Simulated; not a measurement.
# GeH4Si: search for lower mean-field states in Python

The task is a search for lower mean-field states, for GeH4Si.

All numbers are computed with the Python package of the program. Level of theory: PBE0/def2-TZVP.

### Step 1. The system

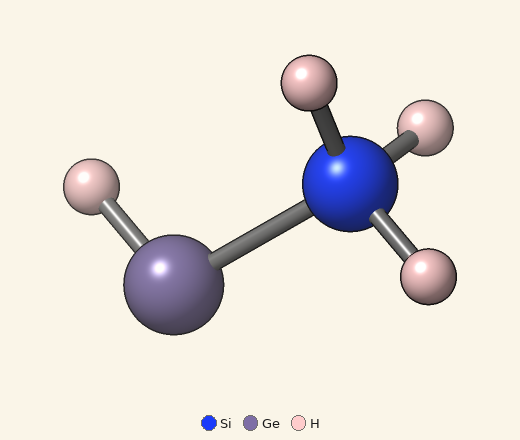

The structure that the script starts from, seen from a chosen angle (silicon blue, germanium purple, hydrogen pink).

No structure file is read: the coordinates are typed or built in the script.

### Step 2. Script

File states_geh4si.py:

```python
import logging
import sys

import dft
import numpy as np

logging.basicConfig(stream=sys.stdout, format="[%(levelname)s] %(message)s")
logger = logging.getLogger("dft_job")
logger.setLevel(logging.INFO)

GEOMETRY = """
Si   -0.65850    0.01800    0.01120
Ge    1.51240    0.81470   -0.06480
H    -0.85620   -0.74640    1.25170
H    -1.59750    1.14910   -0.02320
H    -0.90000   -0.85580   -1.14670
H     2.49980   -0.37960   -0.02810
"""


def main() -> None:
    mol = dft.Crystal.molecule()
    for line in GEOMETRY.strip().splitlines():
        symbol, *xyz = line.split()
        mol = mol.atom(symbol, [float(v) for v in xyz])
    symbols = [site.symbol for site in mol.cartesian_sites]

    start = np.array([site.position_ang for site in mol.cartesian_sites])
    for factor in [1.0, 1.25, 1.6]:
        xyz = (start - start.mean(axis=0)) * factor
        scaled = dft.Crystal.molecule()
        for symbol, place in zip(symbols, xyz):
            scaled = scaled.atom(symbol, place.tolist())
        job = scaled.calculation()
        job = job.basis(gaussian="def2-TZVP")
        job = job.functional("pbe0").spin("collinear", total=2)
        for search in ("off", "standard"):
            try:
                data = job.scf(lower_state_search=search).run(threads=1, backend="cpu").report
            except dft.DftError as error:
                logger.info(f"x{factor} search {search}: {type(error).__name__}")
                continue
            state = data["mean_field"]["state"]
            logger.info(f"all distances x{factor}, search {search:8s} E = {data['free_energy_ev']:.5f} eV  <S^2> = {abs(state['spin_squared']):.3f}  other states met: {len(data['mean_field']['others'])}")


if __name__ == "__main__":
    main()
```

### Step 3. The input behind the calls

The package turns the script's settings into the engine's input (first run):

```yaml
crystal:
  periodic: [false, false, false]
  atoms:
    - { symbol: Si, position_ang: [-0.6585, 0.017999999999999988, 0.011183333333333333] }
    - { symbol: Ge, position_ang: [1.5124, 0.8147, -0.06481666666666666] }
    - { symbol: H, position_ang: [-0.8562, -0.7464, 1.2516833333333333] }
    - { symbol: H, position_ang: [-1.5975, 1.1491, -0.023216666666666667] }
    - { symbol: H, position_ang: [-0.9, -0.8558, -1.1467166666666668] }
    - { symbol: H, position_ang: [2.4998, -0.3796, -0.02811666666666667] }
basis:
  gaussian:
    orbitals: def2-TZVP
hamiltonian:
  xc: pbe0
magnetization:
  spin_polarized: true
  initial_magnetization: 2.0
scf:
  lower_state_search: "off"
```

### Step 4. Running it

The run is started by

```
$ python states_geh4si.py
```

What it wrote:

```text
[INFO] all distances x1.0, search off      E = -64448.49098 eV  <S^2> = 2.004  other states met: 0
[INFO] all distances x1.0, search standard E = -64448.49098 eV  <S^2> = 2.004  other states met: 0
[INFO] all distances x1.25, search off      E = -64445.20069 eV  <S^2> = 2.008  other states met: 0
[INFO] all distances x1.25, search standard E = -64445.20069 eV  <S^2> = 2.008  other states met: 0
[INFO] all distances x1.6, search off      E = -64438.53570 eV  <S^2> = 2.233  other states met: 0
[INFO] all distances x1.6, search standard E = -64438.53570 eV  <S^2> = 2.233  other states met: 7
```

Run time: 38 s. Hardware: 1 thread of AMD EPYC 9B14 (Zen 4), shared host; peak memory 0.45 GiB.

### Step 5. Inputs of later runs

The engine's inputs for some of the other runs:

Run 2, against run 1:

```diff
@@ -19 +19 @@
-  lower_state_search: "off"
+  lower_state_search: standard
```

Run 3, against run 1:

```diff
@@ -4,6 +4,6 @@
-    - { symbol: Si, position_ang: [-0.6585, 0.017999999999999988, 0.011183333333333333] }
-    - { symbol: Ge, position_ang: [1.5124, 0.8147, -0.06481666666666666] }
-    - { symbol: H, position_ang: [-0.8562, -0.7464, 1.2516833333333333] }
-    - { symbol: H, position_ang: [-1.5975, 1.1491, -0.023216666666666667] }
-    - { symbol: H, position_ang: [-0.9, -0.8558, -1.1467166666666668] }
-    - { symbol: H, position_ang: [2.4998, -0.3796, -0.02811666666666667] }
+    - { symbol: Si, position_ang: [-0.823125, 0.022499999999999985, 0.013979166666666668] }
+    - { symbol: Ge, position_ang: [1.8904999999999998, 1.018375, -0.08102083333333332] }
+    - { symbol: H, position_ang: [-1.07025, -0.9329999999999999, 1.5646041666666666] }
+    - { symbol: H, position_ang: [-1.996875, 1.436375, -0.029020833333333333] }
+    - { symbol: H, position_ang: [-1.125, -1.06975, -1.4333958333333334] }
+    - { symbol: H, position_ang: [3.12475, -0.4745, -0.035145833333333334] }
```

Run 6, against run 1:

```diff
@@ -4,6 +4,6 @@
-    - { symbol: Si, position_ang: [-0.6585, 0.017999999999999988, 0.011183333333333333] }
-    - { symbol: Ge, position_ang: [1.5124, 0.8147, -0.06481666666666666] }
-    - { symbol: H, position_ang: [-0.8562, -0.7464, 1.2516833333333333] }
-    - { symbol: H, position_ang: [-1.5975, 1.1491, -0.023216666666666667] }
-    - { symbol: H, position_ang: [-0.9, -0.8558, -1.1467166666666668] }
-    - { symbol: H, position_ang: [2.4998, -0.3796, -0.02811666666666667] }
+    - { symbol: Si, position_ang: [-1.0536, 0.028799999999999982, 0.017893333333333334] }
+    - { symbol: Ge, position_ang: [2.41984, 1.30352, -0.10370666666666667] }
+    - { symbol: H, position_ang: [-1.36992, -1.19424, 2.002693333333333] }
+    - { symbol: H, position_ang: [-2.556, 1.8385600000000002, -0.03714666666666667] }
+    - { symbol: H, position_ang: [-1.4400000000000002, -1.36928, -1.834746666666667] }
+    - { symbol: H, position_ang: [3.99968, -0.60736, -0.044986666666666675] }
@@ -19 +19 @@
-  lower_state_search: "off"
+  lower_state_search: standard
```

### Step 6. Run by run

One row for each of the 6 runs:

```
run    search  energy from run 1 (eV)  <S²>  SCF cycles  CPU time (s)
  1       off                  0.0000  2.00          19           1.9
  2  standard                  0.0000  2.00          18           3.1
  3       off                  3.2903  2.01          21             2
  4  standard                  3.2903  2.01          20           3.1
  5       off                  9.9553  2.23          46           5.5
  6  standard                  9.9553  2.23          85            22
```

### Step 7. Summary of results

| quantity | value |
| --- | --- |
| lower state found by the search | none |
| runs compared | 6 |

In words: The search finds no state below that of the single start. In CPU time, run 6 cost about 11 times as much as run 1. Caveats:
- The count of other states can hold repeated and symmetry-equivalent ends of the search; scaling all distances is a test, and for more than two atoms no physical path.
- The geometry comes from a force field and isn't relaxed at this level.
- The run takes the species as open-shell (spin multiplicity 3), which needn't be its ground state.
